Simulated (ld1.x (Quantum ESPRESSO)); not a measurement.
**Pseudopotential generation for sulfur: RRKJ, PBE**

Aim: build the potential from the settings below, then test how well it stands in for the atom: other configurations, scattering, ghost states and the plane-wave cutoff that it needs.

The numbers are computed with ld1.x (Quantum ESPRESSO) 7.5 (PBE, scalar-relativistic, spin-unpolarised reference atom).

### Step 1. Starting point

Typed settings, in words:

```
element                 : sulfur (S, Z = 16)
type                    : norm-conserving RRKJ (Kleinman–Bylander form)
frozen core             : [Ne]
valence charge          : 6
reference configuration : 3s2 3p3.5 (charge +0.5)
partial waves           : 3s (bound): rc 1.35 bohr; 3p (bound): rc 1.20 bohr; 3d channel at 0.4 Ry: rc 1.15 bohr
local potential         : the d channel
core correction         : not asked for
```

### Step 2. The generation run

Contents of S.in:

```
 &input
   title='S', zed=16., rel=1, dft='PBE', iswitch=3,
   config='[Ne] 3s2 3p3.5 3d-2',
   nld=3, rlderiv=1.50, eminld=-4.0, emaxld=5.0, deld=0.02
 /
 &inputp
   pseudotype=2, tm=.false., rho0=0.01, lloc=2,
   nlcc=.false.,
   file_pseudopw='S.UPF', file_wfcaegen='ae.wfc', file_wfcncgen='nc.wfc', file_beta='beta', file_chi='chi'
 /
3
3S  1  0   2.00   0.00  1.35  1.35  0.0
3P  2  1   3.50   0.00  1.20  1.20  0.0
3D  3  2  -2.00   0.40  1.15  1.15  0.0
 &test
   configts(1)='3s2 3p3.5'
 /
```

On the command line:

```console
ld1.x < S.in > S.out
```

What the program wrote to S.out (without the banner and most projector matrices):

```text
     Program LD1 v.7.5
     --------------------------- All-electron run ----------------------------

     S
     scalar relativistic calculation

     atomic number is 16.00
     dft =PBE   lsd =0 sic =0 latt =0  beta=0.20 tr2=1.0E-14
     Exchange-correlation= PBE
                           (   1   4   3   4   0   0   0)
     mesh =1151 r(mesh) =  99.72449 a.u. xmin = -7.00 dx = 0.01250
     1 Ry =  13.60569312 eV, c = 137.03599908

     n l     nl                  e(Ry)          e(Ha)          e(eV)
     1 0     1S 1( 2.00)      -177.2488       -88.6244     -2411.5929
     2 0     2S 1( 2.00)       -15.9692        -7.9846      -217.2723
     2 1     2P 1( 6.00)       -11.9126        -5.9563      -162.0796
     3 0     3S 1( 2.00)        -1.6348        -0.8174       -22.2424
     3 1     3P 1( 3.50)        -0.8602        -0.4301       -11.7036

     final scf error:  1.6E-15 reached in  26 iterations

     Etot =    -797.750778 Ry,    -398.875389 Ha,  -10853.952277 eV

     Ekin =     800.809050 Ry,     400.404525 Ha,   10895.562180 eV
     Encl =   -1896.269056 Ry,    -948.134528 Ha,  -25800.054850 eV
     Eh   =     348.338980 Ry,     174.169490 Ha,    4739.393271 eV
     Exc  =     -50.629753 Ry,     -25.314876 Ha,    -688.852878 eV

     normalization and overlap integrals

     s(1S/1S) =  1.000000  <r> =   0.0969  <r2> =    0.0126  r(max) =   0.0633
     s(2S/2S) =  1.000000  <r> =   0.4789  <r2> =    0.2730  r(max) =   0.3877
     s(2P/2P) =  1.000000  <r> =   0.4424  <r2> =    0.2448  r(max) =   0.3254
     s(3S/3S) =  1.000000  <r> =   1.6662  <r2> =    3.2179  r(max) =   1.4048
     s(3P/3P) =  1.000000  <r> =   1.9752  <r2> =    4.6414  r(max) =   1.5721

     ------------------------ End of All-electron run ------------------------

     --------------------- Generating NC pseudopotential ---------------------

      Generating local pot.: lloc=2, matching radius rcloc =   1.1500

      Wfc   3S  rcut= 1.353  Estimated cut-off energy=       23.94 Ry
      Using 4 Bessel functions for this wfc, rho(0) = 0.010
      This function has    0 nodes for 0 < r <    1.353

      Wfc   3P  rcut= 1.194  Estimated cut-off energy=      119.12 Ry
      This function has    0 nodes for 0 < r <    1.194

     ------------------- End of pseudopotential generation -------------------

     [... the all-electron block is printed once more ...]


     Computing logarithmic derivative in   1.50483
     Computing logarithmic derivative in   1.50483
     Computing the partial wave expansion
     R is outside the sphere for l=    0 j= 0.00
     R is outside the sphere for l=    1 j= 0.00
       no projector for channel:   2

     ---------------------- Testing the pseudopotential ----------------------

     S
     scalar relativistic calculation

     atomic number is 16.00   valence charge is  6.00
     dft =PBE   lsd =0 sic =0 latt =0  beta=0.20 tr2=1.0E-14
     mesh =1151 r(mesh) =  99.72449 xmin = -7.00 dx = 0.01250

     n l     nl             e AE (Ry)        e PS (Ry)    De AE-PS (Ry)
     1 0     3S   1( 2.00)       -1.63479       -1.63480        0.00001
     2 1     3P   1( 3.50)       -0.86020       -0.86020       -0.00000

     eps = 6.9E-15  iter =  9

     Etot =    -797.750778 Ry,    -398.875389 Ha,  -10853.952277 eV
     Etotps =   -19.810202 Ry,      -9.905101 Ha,    -269.531530 eV

     Ekin =       7.145917 Ry,       3.572958 Ha,      97.225154 eV
     Encl =     -42.444795 Ry,     -21.222397 Ha,    -577.490852 eV
     Ehrt =      14.664216 Ry,       7.332108 Ha,     199.516818 eV
     Ecxc =      -3.870346 Ry,      -1.935173 Ha,     -52.658740 eV
     Epseu=       4.694806 Ry,       2.347403 Ha,      63.876091 eV

     ---------------------- End of pseudopotential test ----------------------
```

Wall time 2.5 s (1 thread of Neoverse-V1, shared host). (Generation and the later configuration tests together.)

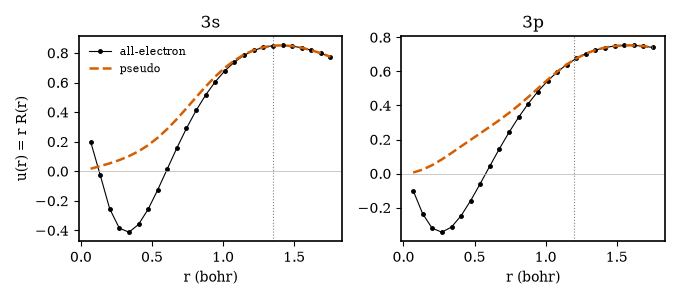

All-electron and pseudo partial waves (3s, 3p), with the matching radii dotted. The curves join 26 sampled radii.

### Step 3. Testing the new file in other configurations

Contents of S.test.in:

```
 &input
   title='S', zed=16., rel=1, dft='PBE', iswitch=2,
   config='[Ne] 3s2 3p3.5 3d-2'
 /
 &test
   file_pseudo='S.UPF', nconf=8,
   configts(1)='3s2 3p3.5',
   configts(2)='3s2 3p4',
   configts(3)='3s2 3p3',
   configts(4)='3s2 3p2',
   configts(5)='3s2 3p4.3',
   configts(6)='3s1 3p4',
   configts(7)='3s2 3p1',
   configts(8)='3s0 3p6'
 /
```

On the command line:

```console
ld1.x < S.test.in > S.test.out
```

S.test.out, the pseudopotential blocks, each with the warnings that came before it:

```text
     ---------------------- Testing the pseudopotential ----------------------

     S
     scalar relativistic calculation

     atomic number is 16.00   valence charge is  6.00
     dft =PBE   lsd =0 sic =0 latt =0  beta=0.20 tr2=1.0E-14
     mesh =1151 r(mesh) =  99.72449 xmin = -7.00 dx = 0.01250

     n l     nl             e AE (Ry)        e PS (Ry)    De AE-PS (Ry)
     1 0     3S   1( 2.00)       -1.63479       -1.63480        0.00001
     2 1     3P   1( 3.50)       -0.86020       -0.86020       -0.00000

     eps = 4.5E-15  iter = 54

     Etot =    -797.750778 Ry,    -398.875389 Ha,  -10853.952278 eV
     Etotps =   -19.810202 Ry,      -9.905101 Ha,    -269.531530 eV

     Ekin =       7.145917 Ry,       3.572958 Ha,      97.225154 eV
     Encl =     -42.444795 Ry,     -21.222397 Ha,    -577.490852 eV
     Ehrt =      14.664216 Ry,       7.332108 Ha,     199.516818 eV
     Ecxc =      -3.870346 Ry,      -1.935173 Ha,     -52.658740 eV
     Epseu=       4.694806 Ry,       2.347403 Ha,      63.876091 eV

     ---------------------- End of pseudopotential test ----------------------

     ---------------------- Testing the pseudopotential ----------------------

     S
     [...]
     n l     nl             e AE (Ry)        e PS (Ry)    De AE-PS (Ry)
     1 0     3S   1( 2.00)       -1.26832       -1.26768       -0.00064
     2 1     3P   1( 4.00)       -0.51514       -0.51498       -0.00016

     eps = 7.5E-15  iter = 42

     Etot =    -798.093271 Ry,    -399.046635 Ha,  -10858.612127 eV
     Etotps =   -20.152670 Ry,     -10.076335 Ha,    -274.191037 eV
     dEtot_ae =      -0.342493 Ry
     dEtot_ps =      -0.342467 Ry,   Delta E=      -0.000025 Ry

     [...]
     ---------------------- End of pseudopotential test ----------------------

     BEWARE! Errors in PS-KS equations
     Warning: n=1, l=0 expected 0 nodes, found 1
     Warning: n=2, l=1 expected 0 nodes, found 1
     ---------------------- Testing the pseudopotential ----------------------

     S
     [...]
     n l     nl             e AE (Ry)        e PS (Ry)    De AE-PS (Ry)
     1 0     3S   1( 2.00)       -2.03078       -2.44143        0.41066  !
     2 1     3P   1( 3.00)       -1.23448       -0.24800       -0.98647  !

     eps = 2.1E-16  iter = 24

     Etot =    -797.228269 Ry,    -398.614134 Ha,  -10846.843171 eV
     Etotps =    -5.626869 Ry,      -2.813434 Ha,     -76.557452 eV
     dEtot_ae =       0.522510 Ry
     dEtot_ps =      14.183333 Ry,   Delta E=     -13.660823 Ry

     [...]
     ---------------------- End of pseudopotential test ----------------------

     BEWARE! Errors in PS-KS equations
     ---------------------- Testing the pseudopotential ----------------------

     S
     [...]
     n l     nl             e AE (Ry)        e PS (Ry)    De AE-PS (Ry)
     1 0     3S   1( 2.00)       -2.89551       -3.44810        0.55259  !
     2 1     3P   1( 2.00)       -2.05644       -0.73758       -1.31886  !

     eps = 9.7E-18  iter = 14

     Etot =    -795.590456 Ry,    -397.795228 Ha,  -10824.559602 eV
     Etotps =    -8.371356 Ry,      -4.185678 Ha,    -113.898099 eV
     dEtot_ae =       2.160322 Ry
     dEtot_ps =      11.438846 Ry,   Delta E=      -9.278524 Ry

     [...]
     ---------------------- End of pseudopotential test ----------------------

     ---------------------- Testing the pseudopotential ----------------------

     S
     [...]
     n l     nl             e AE (Ry)        e PS (Ry)    De AE-PS (Ry)
     1 0     3S   1( 2.00)       -1.06534       -1.06452       -0.00082
     2 1     3P   1( 4.30)       -0.32453       -0.32439       -0.00014

     eps = 5.8E-15  iter = 44

     Etot =    -798.218869 Ry,    -399.109435 Ha,  -10860.320983 eV
     Etotps =   -20.278235 Ry,     -10.139118 Ha,    -275.899445 eV
     dEtot_ae =      -0.468091 Ry
     dEtot_ps =      -0.468033 Ry,   Delta E=      -0.000058 Ry

     [...]
     ---------------------- End of pseudopotential test ----------------------

     BEWARE! Errors in PS-KS equations
     ---------------------- Testing the pseudopotential ----------------------

     S
     [...]
     n l     nl             e AE (Ry)        e PS (Ry)    De AE-PS (Ry)
     1 0     3S   1( 1.00)       -2.07941       -2.07941        0.00000
     2 1     3P   1( 4.00)       -1.27665       -2.13196        0.85531  !

     eps = 6.4E-15  iter = 38

     Etot =    -796.428698 Ry,    -398.214349 Ha,  -10835.964466 eV
     Etotps =   -18.049415 Ry,      -9.024707 Ha,    -245.574795 eV
     dEtot_ae =       1.322080 Ry
     dEtot_ps =       1.760788 Ry,   Delta E=      -0.438708 Ry

     [...]
     ---------------------- End of pseudopotential test ----------------------

     BEWARE! Errors in PS-KS equations
     ---------------------- Testing the pseudopotential ----------------------

     S
     [...]
     n l     nl             e AE (Ry)        e PS (Ry)    De AE-PS (Ry)
     1 0     3S   1( 2.00)       -3.83970       -3.83970        0.00000
     2 1     3P   1( 1.00)       -2.96012       -4.97096        2.01083  !

     eps = 6.4E-16  iter = 24

     Etot =    -793.088429 Ry,    -396.544214 Ha,  -10790.517782 eV
     Etotps =   -13.097726 Ry,      -6.548863 Ha,    -178.203636 eV
     dEtot_ae =       4.662349 Ry
     dEtot_ps =       6.712476 Ry,   Delta E=      -2.050127 Ry

     [...]
     ---------------------- End of pseudopotential test ----------------------

     ---------------------- Testing the pseudopotential ----------------------

     S
     [...]
     n l     nl             e AE (Ry)        e PS (Ry)    De AE-PS (Ry)
     1 0     3S   1( 0.00)       -1.36416       -1.40867        0.04451  !
     2 1     3P   1( 6.00)       -0.59357       -0.59286       -0.00071

     eps = 1.4E-16  iter = 11

     Etot =    -796.568914 Ry,    -398.284457 Ha,  -10837.872201 eV
     Etotps =   -18.630830 Ry,      -9.315415 Ha,    -253.485358 eV
     dEtot_ae =       1.181864 Ry
     dEtot_ps =       1.179372 Ry,   Delta E=       0.002492 Ry

     [...]
     ---------------------- End of pseudopotential test ----------------------
```

4 tests gave no usable energy difference (3s2 3p3; 3s2 3p2; 3s1 3p4; 3s2 3p1).

The tests as a table, with energies relative to 3s2 3p3.5. The frozen-core shift comes from a second all-electron run, not shown, with the core orbitals held at their reference shape; it is that run's ΔE less the relaxed one.

| valence configuration | charge | ΔE all-electron (eV) | error AE − PS (meV) | frozen-core shift (meV) |
| --- | --- | --- | --- | --- |
| 3s2 3p4 | 0 | -4.660 | -0.3 | 0.0 |
| 3s2 3p4.3 | -0.3 | -6.369 | -0.8 | 0.0 |
| 3s0 3p6 | 0 | 16.080 | +34 | +0.8 |

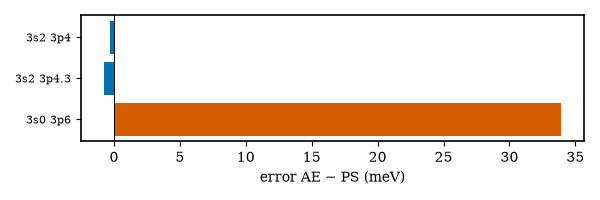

Error of the potential in each test configuration.

### Step 4. Logarithmic derivatives

Taken from the files of the generation run. The phase is arctan(r·u′/u) with u = r·R, unwrapped, with energies in Ry. A pole is an energy at which the radial function vanishes at the test radius. The pseudo phase is shifted by a multiple of π to meet the all-electron one at the reference energy. Levels narrower than the energy grid can be missing from the poles. The last column is the largest difference on the grid between −1 and +1 Ry.

| channel | radius (bohr) | reference (Ry) | poles AE | poles PS | window around the reference with phases within 0.05 rad (Ry) | largest difference near zero (rad) |
| --- | --- | --- | --- | --- | --- | --- |
| s | 1.50 | -1.63 | 4.15 | -1.94, 4.49 | above -1.9 | 0.019 |
| p | 1.50 | -0.86 | none | 3.82 | below 2.7 | 0.024 |
| d | 1.50 | 0.40 | none | none | the whole range | 0.000 |

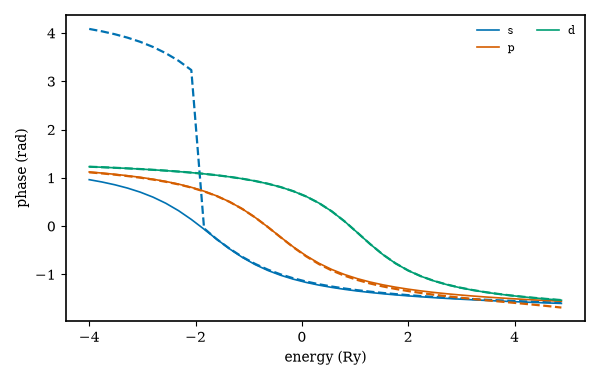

Phases by channel: all-electron solid, pseudo dashed.

### Step 5. Cutoff and ghost test in a Bessel basis

This step uses the generator's waves and projectors in a separate script. Basis: spherical Bessel functions vanishing at 20 bohr, q² up to the cutoff; potential fixed at the reference.

All-electron valence levels (Ry): 3s -1.6348, 3p -0.8602. The lowest levels of each channel (Ry) by cutoff; the last column sums, over occupied levels, occupation times the distance from the level at 400 Ry. A positive value at high cutoff is not a bound level.

| cutoff (Ry) | s #1 | s #2 | p #1 | d #1 | f #1 | Σ f·Δε (mRy) |
| --- | --- | --- | --- | --- | --- | --- |
| 8 | -1.5422 | -0.1916 | -0.8340 | -0.0416 | 0.0395 | 277.3 |
| 15 | -1.5980 | -0.1939 | -0.8508 | -0.0458 | 0.0395 | 106.8 |
| 21 | -1.6237 | -0.1946 | -0.8511 | -0.0482 | 0.0395 | 54.2 |
| 35 | -1.6343 | -0.1965 | -0.8517 | -0.0508 | 0.0395 | 31.0 |
| 45 | -1.6356 | -0.6857 | -0.8533 | -0.0519 | 0.0395 | 25.8 |
| 60 | -1.6396 | -1.5515 | -0.8571 | -0.0529 | 0.0395 | 20.6 |
| 70 | -1.7828 | -1.6336 | -0.8590 | -0.0532 | 0.0395 | 6.8 |
| 80 | -1.8694 | -1.6344 | -0.8599 | -0.0533 | 0.0395 | 1.8 |
| 90 | -1.9217 | -1.6347 | -0.8602 | -0.0534 | 0.0395 | 0.5 |
| 110 | -1.9392 | -1.6348 | -0.8602 | -0.0535 | 0.0395 | 0.2 |
| 400 | -1.9439 | -1.6348 | -0.8602 | -0.0535 | 0.0395 | 0.0 |

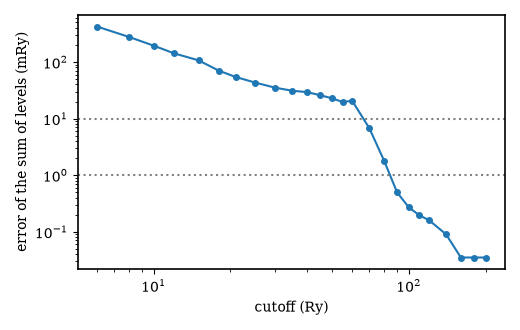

Occupation-weighted error of the valence levels against the cutoff; the dotted lines mark 10 and 1 mRy.

The sum stays within 10 mRy from 70 Ry and within 1 mRy from 90 Ry. The sum leaves out empty levels, which can need more. Ghost test: ghost state, bound below the all-electron valence or empty levels of the same l: s at -26.4 eV.

### Step 6. Results

```
                                                quantity                                    value
               cutoffs for 10 and 1 mRy, occupied levels                          70 Ry and 90 Ry
                                            bound ghosts                           s at -26.45 eV
                            largest test error (AE − PS)  +34 meV, for 3s0 3p6 (4 tests unsolved)
largest phase difference near zero energy, channels read                                0.024 rad
```

What this shows: A bound ghost (s) makes it unfit for use: electrons can fall into a state that the atom doesn't have. By total energies transferability is fair where solved: the largest error is 34 meV on 16.1 eV, for 3s0 3p6. Freezing the core alone would shift it much less, so the error comes from the pseudisation. Of the tests 4 gave no usable energy difference, which is a warning in itself. It counts as of middling hardness, with 70 Ry needed at the looser tolerance. Near zero energy the phases of the channels with partial waves agree within 0.024 rad. The pseudo curves have a pole with no partner nearby in the atom's: s at -1.94 Ry. These are tests on the free atom; a crystal test is still owed.
